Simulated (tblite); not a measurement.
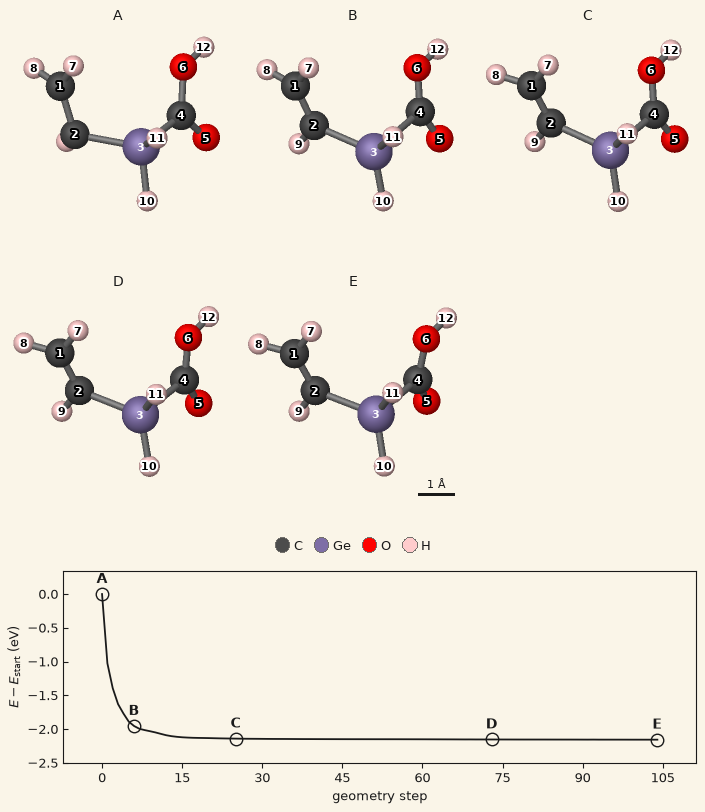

Frames of a relaxation of C₃H₆GeO₂ (charge +1, multiplicity 2), marked on the history of the run. A ball-and-stick model, seen at a tilt.

Computed with tblite 0.8.0, GFN2-xTB geometry optimisation, gas phase. 

### What happens along the run?

Over 104 geometry steps the energy falls by 2.156 eV. The largest move after the best rigid fit is that of O5, 0.51 Å. Largest moves by element: O 0.51 Å, H 0.49 Å, C 0.43 Å, Ge 0.11 Å. Among the contacts that change: Ge3–C4 1.907 → 2.152 Å, C1–C2 1.473 → 1.325 Å, C4–O6 1.382 → 1.275 Å, C4–O5 1.268 → 1.173 Å. Among the angles between lasting bonds that change: C2–Ge3–C4 114.0° → 95.5°, O5–C4–O6 119.8° → 137.7°, C1–C2–H9 109.2° → 122.6°. Among other motions, groups turn about Ge3–C4 by about 25°. Cost: 0.55 s on 1 thread of Intel(R) Xeon(R) Platinum 8488C (shared host). From step 0 to 6: C2 moves most (0.33 Å), energy −1.954 eV. From step 6 to 25: H8 moves most (0.31 Å), energy −0.187 eV. From step 25 to 73: H12 moves most (0.27 Å), energy −0.013 eV. From step 73 to 104: O5 moves most (0.24 Å), energy −0.003 eV.

```
step  E − E(0), eV
   0        0.0000
   1       -1.0254
   2       -1.3932
   3       -1.6299
   4       -1.7677
   5       -1.8888
   6       -1.9538
   7       -1.9951
   8       -2.0145
   9       -2.0311
  10       -2.0488
  15       -2.1206
  20       -2.1327
  25       -2.1404
  30       -2.1440
  35       -2.1460
  40       -2.1477
  45       -2.1487
  50       -2.1492
  55       -2.1496
  59       -2.1502
  64       -2.1514
  69       -2.1524
  74       -2.1533
  79       -2.1540
  84       -2.1543
  89       -2.1548
  94       -2.1554
  99       -2.1558
 104       -2.1560
```
